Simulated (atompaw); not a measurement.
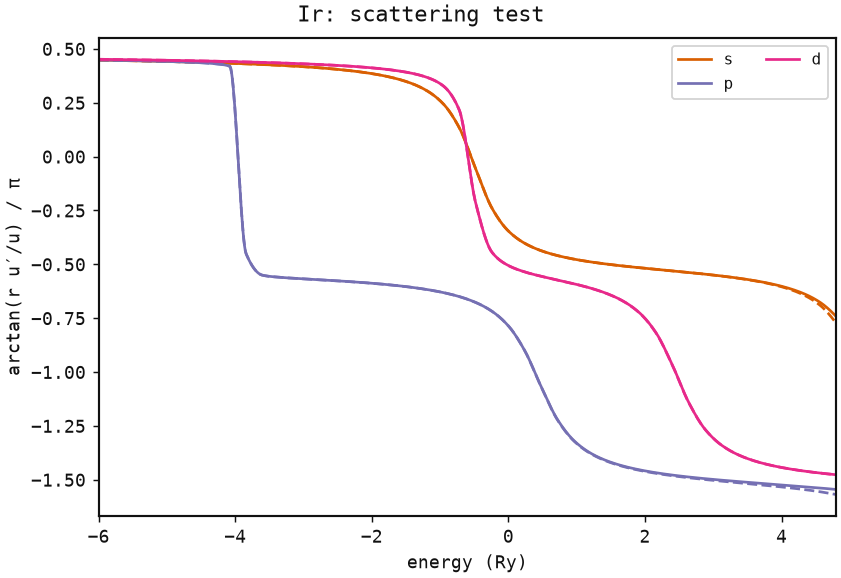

Figure 1. Unwrapped phase arctan(r u′/u) in units of π against energy, all-electron (solid) and pseudo (dashed); the pseudo phase is matched to the all-electron one at the reference energy. Here u = r R(r). A near-vertical step is a level narrower than the spacing of the points behind the curves.

- Ghost states: the plot shows none: the two phases stay within 0.10 rad of each other in all channels drawn. The separate test gives: ghost state below the valence levels: s at -106.8 eV. The bound ghosts lie below the range of the plot.
- Range over which the phases agree within 0.05 rad: s: up to about 4.6 Ry; p: up to about 4.5 Ry; d: over the whole range drawn.

**Pseudopotential generation for Ir**

- system: iridium (Ir, Z = 77), core [Kr] 4d10 4f14 5s2, reference valence 5p6 5d8 6s1 6p0, valence charge 15.
- method: PAW (atompaw) potential, PBE, scalar-relativistic, made with atompaw 4.2.0.5

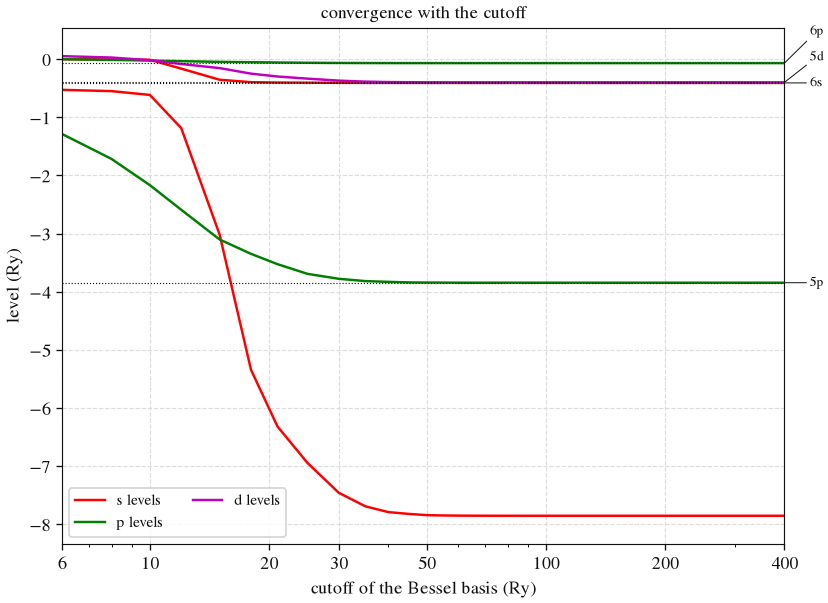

Figure 2. The pseudo-atom Hamiltonian at the reference potential is diagonalised in spherical Bessel functions (20 bohr box) up to the cutoff. Curves: the lowest levels of each channel that holds a bound state. Dotted lines: the all-electron valence levels.

- Ghost states: ghost state below the valence levels: s at -106.8 eV. A ghost is a state of the pseudo-atom that lies below a valence level of its channel, or is bound in a channel without one, and matches no all-electron valence level; bound levels above the valence ones can be real empty states. In Ry: s -7.85.
- All-electron valence levels: 6s: -0.41 Ry; 5p: -3.8 Ry; 6p: -0.07 Ry; 5d: -0.40 Ry.
- Onset of the ghost: the lowest s curve lies clearly below the lowest valence level of its channel already at the lowest cutoff, 6 Ry, and ends at -7.85 Ry.

These pictures come from the run below.

### Input
```
Ir 77
GGA-PBE scalarrelativistic loggrid 2001 logderivrange -6 5 276
6 6 5 4 0 0
6 0 1
6 1 0
5 2 8
0 0 0
c
c
c
c
c
v
c
c
c
v
v
c
c
v
c
2
2.70 2.35 2.35 1.90
y
1.9
n
n
y
3.5
n
bloechl besselshape
3 0.5 vpsmatchnc
```

The lines that ask for output files, and the closing END, are left off the end of the input.

Run as:
```bash
atompaw < Ir.input > Ir.log
```

### Output
```
 Completed calculations for Ir (AE)

 Exchange-correlation type: GGA, Perdew-Burke-Ernzerhof

 Radial integration grid is logarithmic
 r0 =   8.9017562E-05 h =   6.8543523E-03   n =      2001 rmax =   8.0000000E+01

 Scalar relativistic calculation

 AEatom converged in  37 iterations
   nz     =  77.00
   delta  =       2.785723450592E-15

 All Electron Orbital energies:
  n  l      occupancy      energy
  1  0      2.0000000E+00 -5.5959072E+03
  2  0      2.0000000E+00 -9.7873429E+02
  3  0      2.0000000E+00 -2.2877026E+02
  4  0      2.0000000E+00 -4.8652171E+01
  5  0      2.0000000E+00 -7.0138691E+00
  6  0      1.0000000E+00 -4.0790379E-01
  2  1      6.0000000E+00 -8.5012602E+02
  3  1      6.0000000E+00 -1.9117177E+02
  4  1      6.0000000E+00 -3.6323605E+01
  5  1      6.0000000E+00 -3.8442248E+00
  6  1      0.0000000E+00 -6.7097667E-02
  3  2      1.0000000E+01 -1.4982445E+02
  4  2      1.0000000E+01 -2.1192144E+01
  5  2      8.0000000E+00 -3.9813664E-01
  4  3      1.4000000E+01 -4.3763853E+00

 Total energy
   Total                    :   -35655.12424961201759

 ---
 Completed calculations for Ir (SC)

 Exchange-correlation type: GGA, Perdew-Burke-Ernzerhof

 Radial integration grid is logarithmic
 r0 =   8.9017562E-05 h =   6.8543523E-03   n =      2001 rmax =   8.0000000E+01

 Scalar relativistic calculation

 SCatom converged in   5 iterations
   nz     =  77.00
   delta  =       1.191724471185E-17

 Valence Electron Orbital energies:
  n  l      occupancy      energy
   6  0      1.0000000E+00 -4.0790379E-01
   5  1      6.0000000E+00 -3.8442247E+00
   6  1      0.0000000E+00 -6.7097667E-02
   5  2      8.0000000E+00 -3.9813664E-01

 Total energy
   Total                    :   -35655.12424957766052
   Valence                  :     -819.54013225453673

 PAW parameters:
       lmax =            2
         rc =    2.7072810402840881
        irc =         1507
   rc_shape =    2.3604515788812819
    rc_vloc =    2.3604515788812819
    rc_core =    1.9085792131045143
   Vloc: VPS match (norm-conservation) with l= 3;e=   5.0000E-01
   Projector type: Bloechl + Gram-Schmidt ortho.
   Bessel compensation charge shape zeroed at   2.3605E+00

 Number of basis functions     6
 No.   n  nodes  l      Energy         Cp coeff         Occ
  1    6    5    0   -0.4079038E+00 -0.1358235E+02  0.1000000E+01
  2  999    6    0    0.1900000E+01 -0.1669408E+02  0.0000000E+00
  3    5    3    1   -0.3844225E+01 -0.8179912E+00  0.6000000E+01
  4    6    4    1   -0.6709767E-01 -0.2283456E+01  0.0000000E+00
  5    5    2    2   -0.3981366E+00  0.4053466E+00  0.8000000E+01
  6  999    3    2    0.3500000E+01 -0.1944107E+00  0.0000000E+00

 Eigenvalues of overlap operator (in the basis of projectors):
    1        6.49915162E-03
    2        1.64058338E-01
    3        4.43145705E-01
    4        5.14385502E-01
    5        1.72202284E+00
    6        1.30308776E+01

 Orbital leakage outside PAW augmentation regions
   orb  is_core?  %out_of_sphere
   1 0    T           0.00
   2 0    T           0.00
   3 0    T           0.00
   4 0    T           0.00
   5 0    T           0.02
   6 0    F          54.82
   2 1    T           0.00
   3 1    T           0.00
   4 1    T           0.00
   5 1    F           0.24
   6 1    F          89.02
   3 2    T          -0.00
   4 2    T           0.00
   5 2    F          12.54
   4 3    T           0.00

 Summary of PAW energies
   Total valence energy     :   -819.54013694927460
   Smooth energy            :     21.64069830435819
   One center               :   -841.18083525363284
   Smooth kinetic           :     86.30311163930429
   Vloc energy              :    -45.79579932419450
   Smooth exch-corr         :    -26.14631443011433
   One-center xc            :   -666.20580709426542

  Detected negative values for pseudo core + nhat
    which may cause trouble
  Please try reducing rc_core and or adjusting compensation charge shape
```

### Summary

- outcome: generated, with a ghost state
- cutoffs needed: 60 Ry and 80 Ry (the cutoffs, on a coarse ladder, from which the occupation-weighted sum of valence levels, in a spherical-Bessel basis at the reference potential, stays within 10 and 1 mRy of its value at 400 Ry); ghost states and empty shells don't enter this sum
- ghost test: ghost state below the valence levels: s at -106.8 eV (spherical-Bessel basis up to 400 Ry, 20 bohr box)
- lowest eigenvalue of the overlap operator S in a Bessel basis (separate test): 0.095 (s channel)
- overlap eigenvalues printed by atompaw (projector basis): 0.0065, 0.164, 0.443, 0.514, 1.72, 13
- warning: the pseudo core plus compensation charge is negative at some radii, so no UPF file was written
- share of each valence orbital outside the PAW sphere: 6s 55 %, 5p 0 %, 6p 89 %, 5d 13 %
- range over which the phases arctan(r u′/u) at the test radius agree within 0.05 rad (a looser test near the poles than one of phase shifts): s: up to about 4.6 Ry; p: up to about 4.5 Ry; d: over the whole range computed
- valence energy, all-electron and PAW: −819.5401 and −819.5401 Ry
- hardware: 1 CPU thread, shared host
- wall time: 9.9 s

### Remarks

The potential has a bound ghost state, so it can't be used as it stands.
